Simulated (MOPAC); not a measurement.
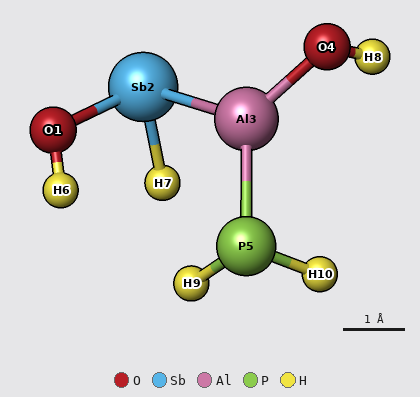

Fig. 1: The structure (ball-and-stick view, seen at a tilt; atoms are numbered from 1 in the order of the input). Sticks mark near contacts.

# Excited-state calculation, with input and output: AlSbPH5O2 (part 1 of 2)

The run: excited-state calculation of AlSbPH5O2, SMILES [OH][SbH][Al]([OH])[PH2]. Method and program: PM6-DH2, closed shell, dispersion DH2, COSMO solvent methanol (MOPAC 23.2.5).

The geometry: force field.

### Input file (job.mop)
```
PM6-DH2 1SCF EPS=32.6 ROOT=2 CISDT N**2=1.766 C.I.=(6,4) MECI SINGLET AUX(PRECISION=9) THREADS=1
AlH5O2PSb, PM6-DH2

O  -2.49840 1  0.63160 1  0.79530 1
Sb -1.49360 1 -0.94860 1  1.37830 1
Al  0.12560 1 -0.72700 1 -0.69080 1
O   0.66670 1 -2.19830 1 -1.67260 1
P   1.08660 1  1.33660 1 -1.22270 1
H  -1.91390 1  1.45010 1  0.85690 1
H  -0.39440 1  0.01940 1  2.39920 1
H   1.43010 1 -2.56470 1 -1.22490 1
H   0.66590 1  1.97010 1  0.08630 1
H   2.40850 1  0.97970 1 -0.70190 1
```

### File mol.xyz
```
10
AlH5O2PSb, PM6-DH2
O     -2.498400     0.631600     0.795300
Sb    -1.493600    -0.948600     1.378300
Al     0.125600    -0.727000    -0.690800
O      0.666700    -2.198300    -1.672600
P      1.086600     1.336600    -1.222700
H     -1.913900     1.450100     0.856900
H     -0.394400     0.019400     2.399200
H      1.430100    -2.564700    -1.224900
H      0.665900     1.970100     0.086300
H      2.408500     0.979700    -0.701900
```

Hardware: 1 thread of Arm Neoverse N1, 60 GiB of memory available, shared host.

Run as:
```bash
obabel mol.xyz -omop -xk "PM6-DH2 1SCF EPS=32.6 ROOT=2 CISDT N**2=1.766 C.I.=(6,4) MECI SINGLET AUX(PRECISION=9) THREADS=1" -O job.mop
mopac job.mop
```

### What the program printed
```
MOPAC v23.2.5
PM6-DH2 CALCULATION RESULTS

 *  PM6-DH2    - CORRECT DISPERSION AND HYDROGEN BOND TERMS USING PM6-DH2
 *  CISDT      - C.I. USES 1, 2 AND 3 ELECTRON EXCITATIONS
 *  SINGLET    - SPIN STATE DEFINED AS A SINGLET
 *  C.I.=(N,M) - 4 DOUBLY FILLED LEVELS USED IN A C.I. INVOLVING 6 M.O.'S
 *  ROOT       - IN A C.I. CALCULATION, ROOT "2" TO BE OPTIMIZED.
 *  EPS=32.6   - USE COSMO IMPLICIT SOLVATION MODEL
 *  N**2=1.766 - USED IN COSMO-CI
 *  1SCF       - DO 1 SCF AND THEN STOP
 *  THREADS=1  - MULTI-THREADING NOT USED
 *  AUX        - OUTPUT AUXILIARY INFORMATION
 *  MECI       - M.E.C.I. WORKING TO BE PRINTED
PM6-DH2 1SCF EPS=32.6 ROOT=2 CISDT N**2=1.766 C.I.=(6,4) MECI SINGLET AUX(PRECISION=9) THREADS=1
 AlH5O2PSb, PM6-DH2

   ATOM   CHEMICAL          X               Y               Z
  NUMBER   SYMBOL      (ANGSTROMS)     (ANGSTROMS)     (ANGSTROMS)

     1       O         -2.49840000  *   0.63160000  *   0.79530000  *
     2      Sb         -1.49360000  *  -0.94860000  *   1.37830000  *
     3      Al          0.12560000  *  -0.72700000  *  -0.69080000  *
     4       O          0.66670000  *  -2.19830000  *  -1.67260000  *
     5       P          1.08660000  *   1.33660000  *  -1.22270000  *
     6       H         -1.91390000  *   1.45010000  *   0.85690000  *
     7       H         -0.39440000  *   0.01940000  *   2.39920000  *
     8       H          1.43010000  *  -2.56470000  *  -1.22490000  *
     9       H          0.66590000  *   1.97010000  *   0.08630000  *
    10       H          2.40850000  *   0.97970000  *  -0.70190000  *

          CARTESIAN COORDINATES

    NO.       ATOM           X           Y           Z

     1         O         -2.4984      0.6316      0.7953
     2        Sb         -1.4936     -0.9486      1.3783
     3        Al          0.1256     -0.7270     -0.6908
     4         O          0.6667     -2.1983     -1.6726
     5         P          1.0866      1.3366     -1.2227
     6         H         -1.9139      1.4501      0.8569
     7         H         -0.3944      0.0194      2.3992
     8         H          1.4301     -2.5647     -1.2249
     9         H          0.6659      1.9701      0.0863
    10         H          2.4085      0.9797     -0.7019

           Empirical Formula: H5 O2 Sb Al P  =    10 atoms

      MOLECULAR POINT GROUP   :   C1

 SINGLET STATE CALCULATION

      RHF CALCULATION, NO. OF DOUBLY OCCUPIED LEVELS = 15

          *********************************************
          *                                           *
          *                 WARNING                   *
          *                                           *
          *********************************************

          Dispersion parameters missing for Antimony
          Dispersion parameters missing for Aluminum

          *********************************************
          *                                           *
          *              END OF WARNING               *
          *                                           *
          *********************************************

 -------------------------------------------------------------------------------
 PM6-DH2 1SCF EPS=32.6 ROOT=2 CISDT N**2=1.766 C.I.=(6,4) MECI SINGLET AUX(PRECISION=9) THREADS=1
 AlH5O2PSb, PM6-DH2

     1SCF WAS SPECIFIED, SO BFGS WAS NOT USED
     SCF FIELD WAS ACHIEVED

                              PM6-DH2 CALCULATION

          FINAL HEAT OF FORMATION =         14.45858 KCAL/MOL =      60.49471 KJ/MOL
          VAN DER WAALS AREA      =        162.96 SQUARE ANGSTROMS

          DIELECTRIC ENERGY       =         -1.20129 EV
          COSMO AREA              =        162.96 SQUARE ANGSTROMS
          COSMO VOLUME            =        165.28 CUBIC ANGSTROMS

          IONIZATION POTENTIAL    =          9.123354 EV          STATE:   2 SINGLET A
          HOMO LUMO ENERGIES (EV) =         -9.123  0.038
          NO. OF FILLED LEVELS    =         15
          MOLECULAR WEIGHT        =        216.7436         POINT GROUP:  C1

          MOLECULAR DIMENSIONS (Angstroms)

            Atom       Atom       Distance
            H     8    H     6     5.62449
            H    10   Sb     2     4.50954
            O     4    H     7     2.93076

          SCF CALCULATIONS        =          2

          WALL-CLOCK TIME         =      0.051 SECONDS
          COMPUTATION TIME        =      0.049 SECONDS

   ATOM   CHEMICAL          X               Y               Z
  NUMBER   SYMBOL      (ANGSTROMS)     (ANGSTROMS)     (ANGSTROMS)

     1       O         -2.49840000  *   0.63160000  *   0.79530000  *
     2      Sb         -1.49360000  *  -0.94860000  *   1.37830000  *
     3      Al          0.12560000  *  -0.72700000  *  -0.69080000  *
     4       O          0.66670000  *  -2.19830000  *  -1.67260000  *
     5       P          1.08660000  *   1.33660000  *  -1.22270000  *
     6       H         -1.91390000  *   1.45010000  *   0.85690000  *
     7       H         -0.39440000  *   0.01940000  *   2.39920000  *
     8       H          1.43010000  *  -2.56470000  *  -1.22490000  *
     9       H          0.66590000  *   1.97010000  *   0.08630000  *
    10       H          2.40850000  *   0.97970000  *  -0.70190000  *

                             CARTESIAN COORDINATES

   1    O       -2.498400000     0.631600000     0.795300000
   2   Sb       -1.493600000    -0.948600000     1.378300000
   3   Al        0.125600000    -0.727000000    -0.690800000
   4    O        0.666700000    -2.198300000    -1.672600000
   5    P        1.086600000     1.336600000    -1.222700000
   6    H       -1.913900000     1.450100000     0.856900000
   7    H       -0.394400000     0.019400000     2.399200000
   8    H        1.430100000    -2.564700000    -1.224900000
   9    H        0.665900000     1.970100000     0.086300000
  10    H        2.408500000     0.979700000    -0.701900000

           Empirical Formula: H5 O2 Sb Al P  =    10 atoms

      MOLECULAR POINT GROUP   :   C1

                  EIGENVALUES
 -28.06329 -27.96957 -20.54379 -17.61619 -16.51027 -16.00564 -14.63467 -13.73898
 -13.16059 -12.46608 -12.44182 -11.68696 -10.87420 -10.57594  -9.12335   0.03796
   1.11696   1.58104   2.68408   3.34300   3.50952   4.07541   4.85067   5.13084
   6.18229 100.33760 100.84006 101.31233 102.48259 102.84570 104.04337 104.34209
 105.66442 105.90529 106.95473 140.18753 140.62506 140.67884 141.46958 141.57543

              NET ATOMIC CHARGES AND DIPOLE CONTRIBUTIONS

  ATOM NO.   TYPE          CHARGE      No. of ELECS.   s-Pop       p-Pop       d-Pop
    1          O          -0.925630        6.9256     1.77095     5.15468
    2         Sb           0.957520        4.0425     1.52314     2.50915     0.01019
    3         Al          -0.058986        3.0590     1.07965     1.93858     0.04076
    4          O          -0.684641        6.6846     1.83251     4.85213
    5          P          -0.018316        5.0183     1.68392     3.32285     0.01155
    6          H           0.368769        0.6312     0.63123
    7          H          -0.109663        1.1097     1.10966
    8          H           0.330400        0.6696     0.66960
    9          H           0.071085        0.9289     0.92891
   10          H           0.069463        0.9305     0.93054
 DIPOLE           X         Y         Z       TOTAL
 POINT-CHG.     2.033    -0.366     6.712     7.023
 HYBRID         1.512     1.955     1.432     2.857
 SUM            3.545     1.590     8.145     9.024

          ATOMIC ORBITAL ELECTRON POPULATIONS

     Atom    s        px        py        pz      x^2-y^2     xz        z^2       yz        xy
    1  O   1.77095   1.72172   1.52539   1.90756
    2 Sb   1.52314   0.77452   0.92124   0.81339   0.00171   0.00172   0.00112   0.00216   0.00348
    3 Al   1.07965   0.70998   0.56684   0.66176   0.00856   0.00513   0.00662   0.01037   0.01008
    4  O   1.83251   1.58463   1.63734   1.63017
    5  P   1.68392   1.05824   1.01478   1.24984   0.00236   0.00209   0.00245   0.00221   0.00244
    6  H   0.63123
    7  H   1.10966
    8  H   0.66960
    9  H   0.92891
   10  H   0.93054

          MULTI-ELECTRON CONFIGURATION INTERACTION CALCULATION

          COMPONENT OF SPIN  =  0.0

           NO OF CONFIGURATIONS CONSIDERED = 189

 CONFIGURATIONS CONSIDERED IN C.I.
 M.O. NUMBER :        12  13  14  15  16  17
          ENERGY

              1        1   1   1   1   0   0
          0.0000       1   1   1   1   0   0

              2        1   1   1   1   0   0
          4.4782       1   1   1   0   1   0

              3        1   1   1   1   0   0
          5.6079       1   1   1   0   0   1

              4        1   1   1   1   0   0
          5.8946       1   1   0   1   1   0

              5        1   1   1   1   0   0
          6.7696       1   1   0   1   0   1

              6        1   1   1   1   0   0
         11.4990       1   1   0   0   1   1

              7        1   1   1   1   0   0
          6.3932       1   0   1   1   1   0

              8        1   1   1   1   0   0
          7.4020       1   0   1   1   0   1

              9        1   1   1   1   0   0
         12.4120       1   0   1   0   1   1

             10        1   1   1   1   0   0
         13.1564       1   0   0   1   1   1

             11        1   1   1   1   0   0
          6.8720       0   1   1   1   1   0

             12        1   1   1   1   0   0
          7.8201       0   1   1   1   0   1

             13        1   1   1   1   0   0
         12.4506       0   1   1   0   1   1

             14        1   1   1   1   0   0
         13.5388       0   1   0   1   1   1

             15        1   1   1   1   0   0
         14.2125       0   0   1   1   1   1

             16        1   1   1   0   1   0
          4.4782       1   1   1   1   0   0

             17        1   1   1   0   1   0
         10.9497       1   1   1   0   1   0

             18        1   1   1   0   1   0
         11.3219       1   1   1   0   0   1

             19        1   1   1   0   1   0
         12.1991       1   1   0   1   1   0

             20        1   1   1   0   1   0
         12.3165       1   1   0   1   0   1

             21        1   1   1   0   1   0
         19.0394       1   1   0   0   1   1

             22        1   1   1   0   1   0
         12.8078       1   0   1   1   1   0

             23        1   1   1   0   1   0
         13.0591       1   0   1   1   0   1

             24        1   1   1   0   1   0
         20.0625       1   0   1   0   1   1

             25        1   1   1   0   1   0
         20.6398       1   0   0   1   1   1

             26        1   1   1   0   1   0
         12.4342       0   1   1   1   1   0

             27        1   1   1   0   1   0
         12.6246       0   1   1   1   0   1

             28        1   1   1   0   1   0
         19.2486       0   1   1   0   1   1

             29        1   1   1   0   1   0
         20.1698       0   1   0   1   1   1

             30        1   1   1   0   1   0
         20.9535       0   0   1   1   1   1

             31        1   1   1   0   0   1
          5.6079       1   1   1   1   0   0

             32        1   1   1   0   0   1
         11.3219       1   1   1   0   1   0

             33        1   1   1   0   0   1
         12.0936       1   1   1   0   0   1

             34        1   1   1   0   0   1
         12.5662       1   1   0   1   1   0

             35        1   1   1   0   0   1
         13.0831       1   1   0   1   0   1

             36        1   1   1   0   0   1
         19.0484       1   1   0   0   1   1

             37        1   1   1   0   0   1
         13.2745       1   0   1   1   1   0

             38        1   1   1   0   0   1
         13.9253       1   0   1   1   0   1

             39        1   1   1   0   0   1
         20.1711       1   0   1   0   1   1

             40        1   1   1   0   0   1
         20.7434       1   0   0   1   1   1

             41        1   1   1   0   0   1
         12.8011       0   1   1   1   1   0

             42        1   1   1   0   0   1
         13.3911       0   1   1   1   0   1

             43        1   1   1   0   0   1
         19.2574       0   1   1   0   1   1

             44        1   1   1   0   0   1
         20.1736       0   1   0   1   1   1

             45        1   1   1   0   0   1
         21.0570       0   0   1   1   1   1

             46        1   1   0   1   1   0
          5.8946       1   1   1   1   0   0

             47        1   1   0   1   1   0
         12.1991       1   1   1   0   1   0

             48        1   1   0   1   1   0
         12.5662       1   1   1   0   0   1

             49        1   1   0   1   1   0
         14.7382       1   1   0   1   1   0

             50        1   1   0   1   1   0
         14.8505       1   1   0   1   0   1

             51        1   1   0   1   1   0
         21.4064       1   1   0   0   1   1

             52        1   1   0   1   1   0
         13.4086       1   0   1   1   1   0

             53        1   1   0   1   1   0
         13.6549       1   0   1   1   0   1

             54        1   1   0   1   1   0
         20.4913       1   0   1   0   1   1

             55        1   1   0   1   1   0
         22.3583       1   0   0   1   1   1

             56        1   1   0   1   1   0
         13.9637       0   1   1   1   1   0

             57        1   1   0   1   1   0
         14.1490       0   1   1   1   0   1

             58        1   1   0   1   1   0
         20.6060       0   1   1   0   1   1

             59        1   1   0   1   1   0
         22.8169       0   1   0   1   1   1

             60        1   1   0   1   1   0
         21.6624       0   0   1   1   1   1

             61        1   1   0   1   0   1
          6.7696       1   1   1   1   0   0

             62        1   1   0   1   0   1
         12.3165       1   1   1   0   1   0

             63        1   1   0   1   0   1
         13.0831       1   1   1   0   0   1

             64        1   1   0   1   0   1
         14.8505       1   1   0   1   1   0

             65        1   1   0   1   0   1
         15.3624       1   1   0   1   0   1

             66        1   1   0   1   0   1
         21.1606       1   1   0   0   1   1

             67        1   1   0   1   0   1
         13.6206       1   0   1   1   1   0

             68        1   1   0   1   0   1
         14.2663       1   0   1   1   0   1

             69        1   1   0   1   0   1
         20.3451       1   0   1   0   1   1

             70        1   1   0   1   0   1
         22.2071       1   0   0   1   1   1

             71        1   1   0   1   0   1
         14.0758       0   1   1   1   1   0

             72        1   1   0   1   0   1
         14.6607       0   1   1   1   0   1

             73        1   1   0   1   0   1
         20.3600       0   1   1   0   1   1

             74        1   1   0   1   0   1
         22.5659       0   1   0   1   1   1

             75        1   1   0   1   0   1
         21.5110       0   0   1   1   1   1

             76        1   1   0   0   1   1
         11.4990       1   1   1   1   0   0

             77        1   1   0   0   1   1
         19.0394       1   1   1   0   1   0

             78        1   1   0   0   1   1
         19.0484       1   1   1   0   0   1

             79        1   1   0   0   1   1
         21.4064       1   1   0   1   1   0

             80        1   1   0   0   1   1
         21.1606       1   1   0   1   0   1

             81        1   1   0   0   1   1
         20.2865       1   0   1   1   1   0

             82        1   1   0   0   1   1
         20.1747       1   0   1   1   0   1

             83        1   1   0   0   1   1
         19.8893       0   1   1   1   1   0

             84        1   1   0   0   1   1
         19.7166       0   1   1   1   0   1

             85        1   0   1   1   1   0
          6.3932       1   1   1   1   0   0

             86        1   0   1   1   1   0
         12.8078       1   1   1   0   1   0

             87        1   0   1   1   1   0
         13.2745       1   1   1   0   0   1

             88        1   0   1   1   1   0
         13.4086       1   1   0   1   1   0

             89        1   0   1   1   1   0
         13.6206       1   1   0   1   0   1

             90        1   0   1   1   1   0
         20.2865       1   1   0   0   1   1

             91        1   0   1   1   1   0
         15.6301       1   0   1   1   1   0

             92        1   0   1   1   1   0
         15.9759       1   0   1   1   0   1

             93        1   0   1   1   1   0
         22.9224       1   0   1   0   1   1

             94        1   0   1   1   1   0
         22.8512       1   0   0   1   1   1

             95        1   0   1   1   1   0
         14.7651       0   1   1   1   1   0

             96        1   0   1   1   1   0
         15.0501       0   1   1   1   0   1

             97        1   0   1   1   1   0
         21.6171       0   1   1   0   1   1

             98        1   0   1   1   1   0
         21.8898       0   1   0   1   1   1

             99        1   0   1   1   1   0
         24.2862       0   0   1   1   1   1

            100        1   0   1   1   0   1
          7.4020       1   1   1   1   0   0

            101        1   0   1   1   0   1
         13.0591       1   1   1   0   1   0

            102        1   0   1   1   0   1
         13.9253       1   1   1   0   0   1

            103        1   0   1   1   0   1
         13.6549       1   1   0   1   1   0

            104        1   0   1   1   0   1
         14.2663       1   1   0   1   0   1

            105        1   0   1   1   0   1
         20.1747       1   1   0   0   1   1

            106        1   0   1   1   0   1
         15.9759       1   0   1   1   1   0

            107        1   0   1   1   0   1
         16.7213       1   0   1   1   0   1

            108        1   0   1   1   0   1
         22.9102       1   0   1   0   1   1

            109        1   0   1   1   0   1
         22.8339       1   0   0   1   1   1

            110        1   0   1   1   0   1
         15.0111       0   1   1   1   1   0

            111        1   0   1   1   0   1
         15.6957       0   1   1   1   0   1

            112        1   0   1   1   0   1
         21.5051       0   1   1   0   1   1

            113        1   0   1   1   0   1
         21.7727       0   1   0   1   1   1
```
